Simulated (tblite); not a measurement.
# C4H9ClO3Si: the cost of one run

Programs: tblite 0.8.0 and PySCF 2.14.0, with density-fitted response routines of our own. Each step states its level of theory. These are calculated values for one molecule in the gas phase, unless marked as measured. Atoms are numbered from 0 throughout.

## (1) The molecule as given

18 atoms, charge 0, multiplicity 1; geometry from: force field or distance geometry start.

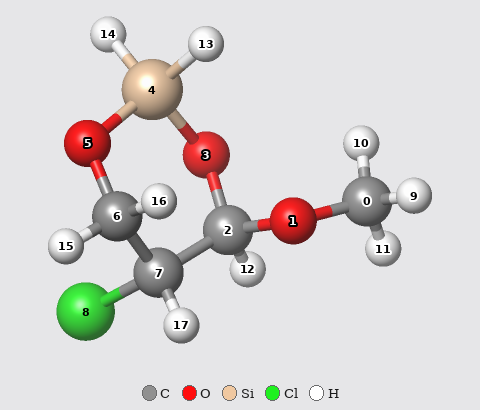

As it starts; carbon grey, oxygen red, silicon light orange, chlorine green, hydrogen white, atoms numbered.

## (2) Optimising the geometry with GFN2-xTB

Job settings and geometry (Å):

```
{"job": {"kind": "relax", "xc": "GFN2-xTB", "basis": "xTB"}, "charge": 0, "multiplicity": 1}
C      2.441400     0.692600     0.516700
O      1.335500    -0.211900     0.497200
C      0.510400    -0.046600    -0.644900
O     -0.186600     1.212900    -0.626000
Si    -1.524100     1.349800     0.360700
O     -2.318500    -0.108500     0.292200
C     -1.504800    -1.280900     0.292600
C     -0.401900    -1.283000    -0.772000
Cl    -1.131800    -1.379300    -2.416500
H      3.025800     0.499800     1.417100
H      2.076500     1.728100     0.555000
H      3.063600     0.542100    -0.359400
H      1.154000    -0.020100    -1.517300
H     -1.092000     1.621100     1.741400
H     -2.404000     2.440600    -0.145700
H     -2.178400    -2.138300     0.160300
H     -1.064300    -1.409400     1.298100
H      0.190600    -2.202700    -0.661200
```

Run with:

```sh
> OMP_NUM_THREADS=1 python probes_run.py task.json out
```

This one command runs all jobs of the session in turn.

**Question.** How long does this first job take on 1 thread of Arm Neoverse N1, shared host, and how much memory does it need?

About 1 s, with a peak of 0.18 GiB.
